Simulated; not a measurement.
## Geometry relaxation, with input and output: O

- system: O (Fm-3m, 1 atom in the cell)
- method: DFT, PBE, PAW with the program's default frozen-core files, scalar-relativistic, no spin polarisation

The structure was built on a prototype by a generator; it need not be a known phase. Its volume is 0.51 times that of the source entry. It belongs to a series of runs on one base structure; here: fcc relaxed under pressure, PAW files. Figures and captions count atoms from 1; the log counts them from 0 in places.

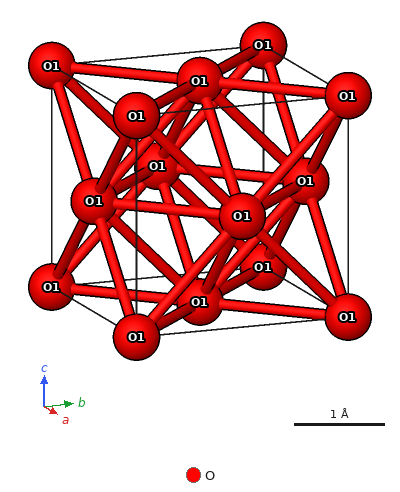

Fig. 1: The structure as given in the input (ball-and-stick view of the cell 4 times as large as that of the calculation, set on its symmetry axes, seen slightly off an axis; atoms are numbered from 1 in the order of the input).

The input:
```yaml
crystal:
  lattice:
    - [0.0, 1.2689320341, 1.2689320341]
    - [1.2689320341, 0.0, 1.2689320341]
    - [1.2689320341, 1.2689320341, 0.0]
  atoms:
    - { symbol: O, position: [0.0, 0.0, 0.0] }
kpoints:
  mp_grid: { grid: [23, 23, 23] }
scf:
  occupations: { method: fermi_dirac, width: 0.08 }
hamiltonian:
  xc: pbe
  pseudopotentials: { kind: paw }
output:
  forces: true
  stress: true
  eigenvalues: true
relax:
  f_tol: 0.005
  max_steps: 40
  cell: { p_target: 420.0, stress_tol: 0.21 }
```

Command:
```bash
dft run input.yaml --threads 1 --pin off --max-ram 3584MiB --backend cpu --events-out ev --progress --plain --runs-dir out
```

The program's output:
```
Engine: dft, x86_64-unknown-linux-gnu
Pseudopotentials: kind: paw
Pseudopotential: O, paw, valence charge 6, recommended cutoff 420 eV (normal), O.paw
Functional definition: PBE
  parameter kappa = 0.804
  parameter beta = 0.06672455060314922
  exchange = pbe_x(kappa = kappa, mu = beta*pi^2/3)
  correlation = pbe_c(beta = beta)
Crystal: 1 atoms, lattice volume = 4.086 Å³
Basis set: ecut = 420 eV, 65 PW (Γ), exchange–correlation on 24×24×24 points (8 copies of the dense FFT grid, shifted against one another)
Bands: 7, of which v1, the nominal top of the filled ones, is band 3 counted from 1 (2 counted from 0)
Symmetry: 48 space group operations
Space group: Fm-3m (ITA 225), of the structure as read, at distance tolerance 1.6e-5 Å
k-points: 364 of 12167
Non-local potential: O, projectors of the file, l = 0: 2, l = 1: 2, l = 2: 1
PAW form: soft (Blöchl's): semilocal exchange-correlation on the pseudo side does not see the compensation charge
PAW one-centre angular grid: O, 110 points (default); XC on 64 Gauss nodes
Initial density: superposition of atomic densities (neutral atoms: chi_scale 0, normalization atom), corrected by the library's trained network
Initial wavefunctions: pseudopotential atomic-orbital guess
Functional: x = pbe(κ = 0.804, μ = 0.2195149727645171), c = pbe(β = 0.06672455060314922)
SCF iter   1: F=—  HF=-559.427086 eV  |F-HF|=—  |Δ(HF+E_count)|=         —  Δρ=4.27e-2  dr2=3.29e-2  ethr=1.77e-3  ⟨swp⟩=4.9  Hψ=17893  notcnv=0
preconditioner: auto → none  [metal: Δε(μ)=0.021 eV  Ē_g=37.246 eV  σ=0.080 eV  W_gap=0.06  n_scr=0 (ndim 8)  ℏωp=45.0 eV  f_vac=0.000  D(μ)=0.51/eV (n_scr^D=8)]
SCF iter   2: F=—  HF=-559.416229 eV  |F-HF|=—  |Δ(HF+E_count)|=   1.09e-2  Δρ=1.38e-2  dr2=3.37e-3  ethr=5.49e-4  ⟨swp⟩=2.0  Hψ=6737  notcnv=0  defer=34
SCF iter   3: F=—  HF=-559.415640 eV  |F-HF|=—  |Δ(HF+E_count)|=   5.89e-4  Δρ=1.92e-3  dr2=2.57e-5  ethr=5.62e-5  ⟨swp⟩=2.9  Hψ=4254  notcnv=0  defer=34
SCF iter   4: F=—  HF=-559.415654 eV  |F-HF|=—  |Δ(HF+E_count)|=   1.40e-5  Δρ=2.49e-4  dr2=1.12e-6  ethr=4.28e-7  ⟨swp⟩=1.5  Hψ=2899  notcnv=0  defer=34
iter 5 did not close the SCF: its close was put off for the readings that it lacked (scf_convergence_deferred on its scf_iter line)
SCF iter   5: F=-559.415653 eV  HF=-559.415653 eV  |F-HF|=9.38e-10  |Δ(HF+E_count)|=   4.29e-7  Δρ=1.35e-5  dr2=1.46e-9  ethr=1.87e-8  ⟨swp⟩=2.2  Hψ=3413  notcnv=0  defer=34
SCF iter   6: F=-559.415653 eV  HF=-559.415653 eV  |F-HF|=3.52e-11  |Δ(HF+E_count)|=   1.19e-9  Δρ=1.76e-6  dr2=5.31e-11  ethr=2.44e-11  ⟨swp⟩=1.4  Hψ=7725  notcnv=0
SCF 1 converged in 6 iterations: F = -559.415653 eV  dr2 = 5.31e-11
  greatest PAW one-centre occupation: 0.934 electrons in one spin orbital (limit 2), on the O atom at site 0 (counted from 0), in its partial waves of l = 0
relax step   1: F+E_penalty+E_count = -559.41565336 eV  Δ(F+E_penalty+E_count) = +0.000e0 eV  max|allowed force component| = 0.000e0 eV/Å  Δτ_max = 0.0000 Å  P = +419.300 GPa  Ω = 4.086 Å³  (6 SCF iters, dr2 threshold 1.00e-7 eV, accepted)
Crystal: 1 atoms, lattice volume = 4.085 Å³
Initial density: handed on by an earlier stage of this run
Initial wavefunctions: those handed on with the density
iter 1 solved again at ethr=5.36e-9 eV; its pass at ethr=3.10e-3 eV (dr2=3.22e-7 eV) is discarded
SCF iter   1: F=—  HF=-559.410930 eV  |F-HF|=—  |Δ(HF+E_count)|=         —  Δρ=1.33e-4  dr2=3.24e-7  ethr=5.36e-9  ⟨swp⟩=1.0  Hψ=20895  notcnv=0
preconditioner: auto → none  [metal: Δε(μ)=0.032 eV  Ē_g=37.292 eV  σ=0.080 eV  W_gap=0.10  n_scr=0 (ndim 8)  ℏωp=45.0 eV  f_vac=0.000  D(μ)=0.51/eV (n_scr^D=8)]
SCF iter   2: F=-559.410928 eV  HF=-559.410928 eV  |F-HF|=8.14e-9  |Δ(HF+E_count)|=   2.54e-6  Δρ=3.48e-5  dr2=2.29e-8  ethr=1.67e-9  ⟨swp⟩=2.0  Hψ=7905  notcnv=0
SCF 2 converged in 2 iterations: F = -559.410928 eV  dr2 = 2.29e-8
relax step   2: F+E_penalty+E_count = -559.41092784 eV  Δ(F+E_penalty+E_count) = +4.726e-3 eV  max|allowed force component| = 0.000e0 eV/Å  Δτ_max = 0.0000 Å  P = +419.974 GPa  Ω = 4.085 Å³  energy of the carried Pulay correction = +2.395e-5 eV  (2 SCF iters, dr2 threshold 1.00e-7 eV, accepted)
Initial wavefunctions: pseudopotential atomic-orbital guess (no wavefunctions were taken with the density)
iter 1 solved again at ethr=4.49e-7 eV; its pass at ethr=3.10e-3 eV (dr2=2.69e-5 eV) is discarded
SCF iter   1: F=—  HF=-559.410897 eV  |F-HF|=—  |Δ(HF+E_count)|=         —  Δρ=3.53e-5  dr2=2.26e-8  ethr=4.49e-7  ⟨swp⟩=2.4  Hψ=24506  notcnv=0
eigensolver tolerance schedule: the retry pair's looser diagonalisation over-reported the residual by 1192.70 of it (diagonalisation noise at 0.21 of the residual, at the tolerance the schedule requests for it); recorded, not acted on — ethr = c·dr2/N_el stays at c = 1.0e-1
SCF iter   2: F=—  HF=-559.410895 eV  |F-HF|=—  |Δ(HF+E_count)|=   2.26e-6  Δρ=1.24e-5  dr2=2.25e-9  ethr=3.76e-10  ⟨swp⟩=2.1  Hψ=3440  notcnv=0
SCF iter   3: F=-559.410895 eV  HF=-559.410895 eV  |F-HF|=8.05e-11  |Δ(HF+E_count)|=  7.92e-10  Δρ=3.06e-6  dr2=8.89e-11  ethr=2.94e-12  ⟨swp⟩=1.9  Hψ=8051  notcnv=0
SCF 3 converged in 3 iterations: F = -559.410895 eV  dr2 = 8.89e-11
relax step   3: F+E_penalty+E_count = -559.41089461 eV  Δ(F+E_penalty+E_count) = +3.323e-5 eV  max|allowed force component| = 0.000e0 eV/Å  Δτ_max = 0.0000 Å  P = +419.968 GPa  Ω = 4.085 Å³  stress off target by 3.15e-2 GPa  SCF on the basis re-selected at this cell (its energy is not comparable with the rows above)  (3 SCF iters)
```

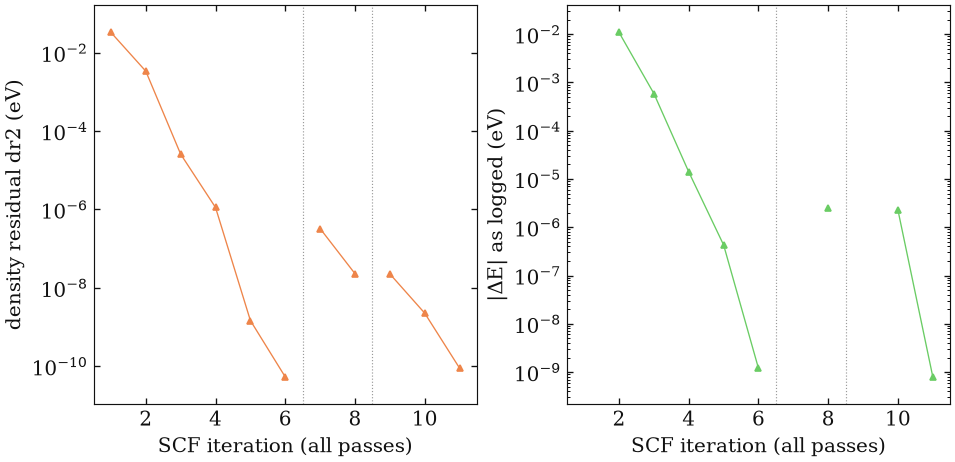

Fig. 2: Convergence of the self-consistent field: density residual dr2 and size of the energy change against the SCF iteration. The dotted lines part the SCF passes of the relaxation: geometry steps, rejected trials and re-solves on a re-selected basis. The passes take 6, 2 and 3 iterations.

```
basis re-selected at this cell: Δ(F+E_penalty+E_count) = +3.323e-5 eV, ΔP = -0.005 GPa vs the last step (what re-selecting the basis moved, of the pressure what is left beyond the Pulay correction that the steps carried, after the strain that the cell walked since its last selection, with what the two solves' SCF thresholds leave and, on support functions, any second-order correction that the steps lacked; it is no measure of the basis error at this ecutwfc). This SCF's stress stands 3.15e-2 GPa from its target on what of the cell is left free (relax.cell.stress_tol is 2.10e-1 GPa) and its largest allowed force component is 0.00e0 eV/Å (relax.f_tol is 5.00e-3 eV/Å): within both
SCF converged after 3 iterations
Free energy (F): -559.410895 eV
Harris-Foulkes:  -559.410895 eV  (|F-HF|=8.05e-11)
Internal energy: -559.400057 eV  (E = F + TS)
E sigma→0 (E₀):  -559.405476 eV
Entropy (-TS):   -0.010838 eV (-10.838 meV/atom)
Fermi energy:    19.078633 eV
--- Per-component energies (eV) ---
  E_band       = 48.547639
  E_kinetic    = 184.457787
  E_local      = -131.312382  (includes V_loc(G=0)·N_el)
  E_nonlocal   = 50.344230
  E_hartree    = 38.532612
  E_xc         = -76.062084
  E_vxc        = -97.435825  (∫ρ·V_xc dr)
  E_paw        = -157.038514  (= ΣΔE_a)
  E_vpaw       = -34.573709  (= ΣTr[D̂ρ^β])
  E_aug_tail   = 0.002361  (compensation charges beyond the density's cutoff)
  E_ewald      = -468.324067
  E_smearing   = -0.010838  (= −TS)
  E_closure    = 0.000000  (closes the sum)
  Σ components = -559.410895   (vs F -559.410895, Δ=0.00e0)
--- Forces (eV/Å), atoms counted from 1 ---
  atom   1  O     -0.00000000     0.00000000     0.00000000
  max |Σ_I F_I| component: 2.63e-31 eV/Å
--- Stress (GPa, compression-positive) ---
      419.968465      -0.000000      -0.000000
        0.000000     419.968465       0.000000
       -0.000000       0.000000     419.968465
  P = ⅓ Tr σ = 419.9685 GPa (4199.685 kbar)
--- Band table (eV; the first three rows and the last of 364) ---
  k-point 0: bands = ["-12.6833", "23.6930", "23.6930", "23.6930", "54.9441", "63.0358", "63.0358"]
  k-point 1: bands = ["-12.5763", "23.4150", "23.6513", "23.6513", "54.9910", "61.6929", "63.1736"]
  k-point 2: bands = ["-12.2558", "22.5927", "23.5308", "23.5308", "55.1126", "59.4088", "63.5373"]
  k-point 363: bands = ["3.9938", "10.1441", "10.7061", "14.7579", "44.3762", "55.2431", "56.7590"]
--- Relaxed structure (2 steps of the walk, 2 accepted, 1 SCFs on fresh bases) ---
  F+E_penalty+E_count = -559.41089461 eV   max|allowed force component| = 0.000e0 eV/Å   (the final SCF, on the basis selected at the relaxed cell)
  cell:  # Å, volume = 4.0846 Å³
    - [-7.643058049343386e-35, 1.2687443112401375, 1.2687443112401375]
    - [1.2687443112401375, -5.73229353700754e-35, 1.2687443112401375]
    - [1.2687443112401375, 1.2687443112401375, -6.369215041119488e-36]
  atoms:
    - { symbol: O, position: [0.0, 0.0, 0.0] }
```

Trajectory as extended XYZ (Å, eV, eV/Å), 3 frames, from step=1 to step=3:
```
1
Lattice="0.0000 1.2689 1.2689 1.2689 0.0000 1.2689 1.2689 1.2689 0.0000" Properties=species:S:1:pos:R:3:forces:R:3 step=1 energy=-559.41565 pressure_GPa=419.30
O     0.0000    0.0000    0.0000    0.0000   0.0000   0.0000
1
Lattice="0.0000 1.2687 1.2687 1.2687 0.0000 1.2687 1.2687 1.2687 0.0000" Properties=species:S:1:pos:R:3:forces:R:3 step=2 energy=-559.41093 pressure_GPa=419.97
O     0.0000    0.0000    0.0000    0.0000   0.0000   0.0000
1
Lattice="0.0000 1.2687 1.2687 1.2687 0.0000 1.2687 1.2687 1.2687 0.0000" Properties=species:S:1:pos:R:3:forces:R:3 step=3 energy=-559.41089 pressure_GPa=419.97
O     0.0000    0.0000    0.0000    0.0000   0.0000   0.0000
```

Summary:

| quantity | value |
| --- | --- |
| outcome | converged |
| space group (tolerance 0.01 Å) | Fm-3m (225) |
| electrons treated | 6 |
| free energy | −559.4109 eV |
| Fermi energy | 19.079 eV |
| pressure | 419.97 GPa |
| final volume | 4.08 Å³ |
| largest force (length of the vector) at the end | under 0.001 eV/Å |
| final cell | a = 1.794 Å, b = 1.794 Å, c = 1.794 Å, α = 60.00°, β = 60.00°, γ = 60.00° |
| hardware | 1 thread of Intel Xeon (Sapphire Rapids), 64 GiB of memory available, shared host |
| wall time | 3.3 s |
| peak memory | 0.32 GiB |

Remarks:

The cell was relaxed to the target pressure of the input; what is minimised is then the enthalpy E + pV.
